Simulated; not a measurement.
# Y (bcc): from the first guess to the electronic structure

Computed with an electronic-structure code (DFT PBE, scalar-relativistic, plane waves, PAW, unless a step's input says otherwise).

### 1 The starting structure

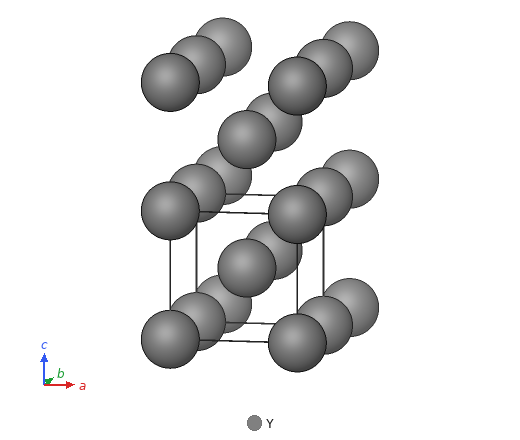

Start, viewed slightly off an axis; yttrium grey. 1×2×2 cells are drawn. Atoms on the faces are drawn again on the opposite ones. The cell drawn here is the conventional one, which holds 2 of the cells typed in the input.

Coordinates:

```
Y
1.0
    -2.02224    2.02224    2.02224
     2.02224   -2.02224    2.02224
     2.02224    2.02224   -2.02224
Y
1
Cartesian
  0.0000 0.0000 0.0000
```

### 2 At the starting volume

The input, input.yaml:

```yaml
crystal:
  lattice:
    - [-2.0222362337, 2.0222362337, 2.0222362337]
    - [2.0222362337, -2.0222362337, 2.0222362337]
    - [2.0222362337, 2.0222362337, -2.0222362337]
  atoms:
    - { symbol: "Y", position: [0.0, 0.0, 0.0] }
basis:
  ecutwfc: 420
  ecutrho_ratio: 4
kpoints:
  mp_grid: { grid: [14, 14, 14] }
hamiltonian:
  xc: pbe
scf:
  occupations: { method: gaussian, width: 0.05 }
output:
  forces: true
  stress: true
  eigenvalues: true
```

**Question.** How long does this run take on 2 threads of an Arm CPU, shared host, and how much memory does it need?

About 1 s, with a peak of 0.3 GiB.
